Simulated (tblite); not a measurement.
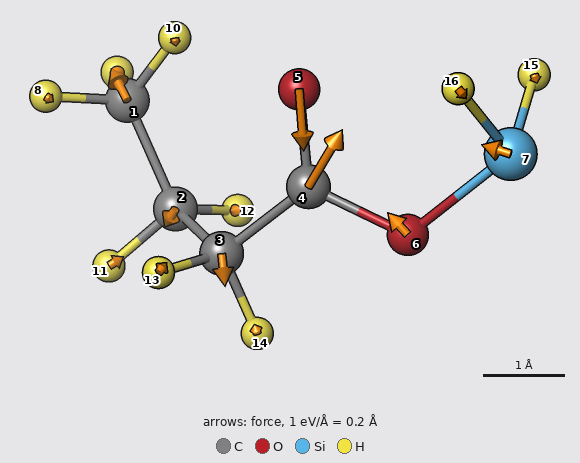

Starting geometry of C$_{4}$H$_{9}$O$_{2}$Si (multiplicity 2) with the computed forces as orange arrows. The picture is a ball-and-stick view, seen at a tilt.

Level of theory: tblite 0.8.0, GFN2-xTB geometry optimisation, gas phase. 

### Is this structure relaxed? If not, where do the atoms go?

It isn't relaxed: the largest force vector, on a C atom, is 4.73 eV/Å. The final displacements have little in common with the starting forces (cosine between the two patterns 0.20). After 174 geometry steps the energy has fallen by 78.8 kJ/mol. An H atom moves most after the best rigid fit: 1.31 Å. By element the largest moves are H 1.31 Å, O 1.07 Å, Si 0.77 Å, C 0.33 Å. Some distances before and after: O–Si 1.760 → 1.670 Å, C–O 1.269 → 1.203 Å, C–O 1.391 → 1.328 Å, H–Si 1.500 → 1.450 Å. Among the angles between lasting bonds that change: H–Si–H 103.9° → 118.2°, C–C–H 117.5° → 110.6°, C–C–H 116.2° → 110.5°. Among other motions, groups turn about C–C by about 65°.

Timing: the GFN2-xTB geometry optimisation behind this (16 atoms in its input) took 1.1 s on one thread of Arm Neoverse V1, with a peak memory of 0.18 GiB. The host was shared with other jobs.
